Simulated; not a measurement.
# Cd/SiC/TaN, plane by plane

A film of SiC between Cd and TaN, with empty space beyond the electrodes. The atoms were relaxed with PBE.

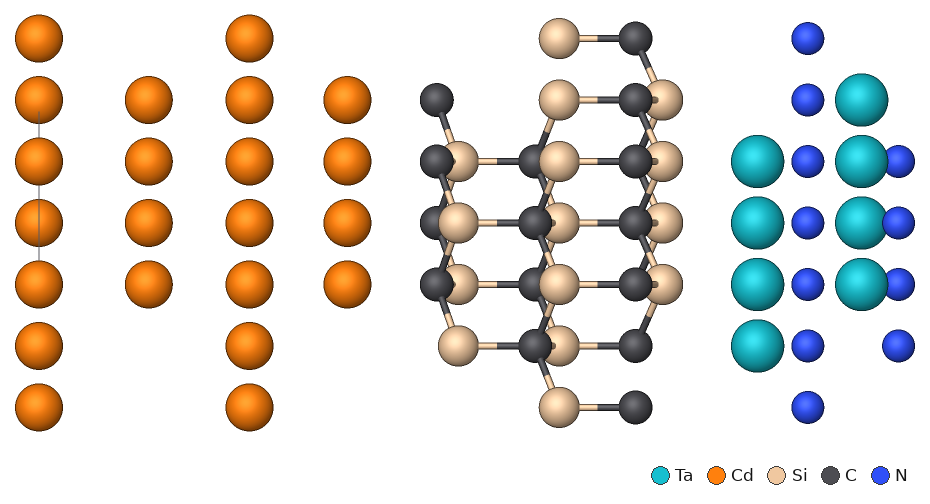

SiC has the zinc-blende structure here. Left to right the picture shows four planes of Cd, six planes that each hold Si or C, and four planes of TaN. From its first to its last plane the SiC film measures 5.69 Å. Next to it the electrodes' nearest planes stand 2.25 Å away on the left and 2.39 Å on the right. To share one net in the plane, the materials are stretched (+) or compressed (−) along the interface: Cd by +2.2 % and TaN by −0.9 %.

```
plane  atoms  distance to the next (Å)
    1   1 Cd                      2.77
    2   1 Cd                      2.54
    3   1 Cd                      2.47
    4   1 Cd                      2.25
    5    1 C                      0.54
    6   1 Si                      1.93
    7    1 C                      0.61
    8   1 Si                      1.92
    9    1 C                      0.68
   10   1 Si                      2.39
   11   1 Ta                      1.26
   12    1 N                      1.36
   13   1 Ta                      0.93
   14    1 N
```

Run time: 78 s on 4 threads of Arm Neoverse N1, shared host (relaxation of atoms, PBE, Ta2Cd4Si3C3N2, 14 atoms, k-mesh 8×8×1, cutoff 420 eV).
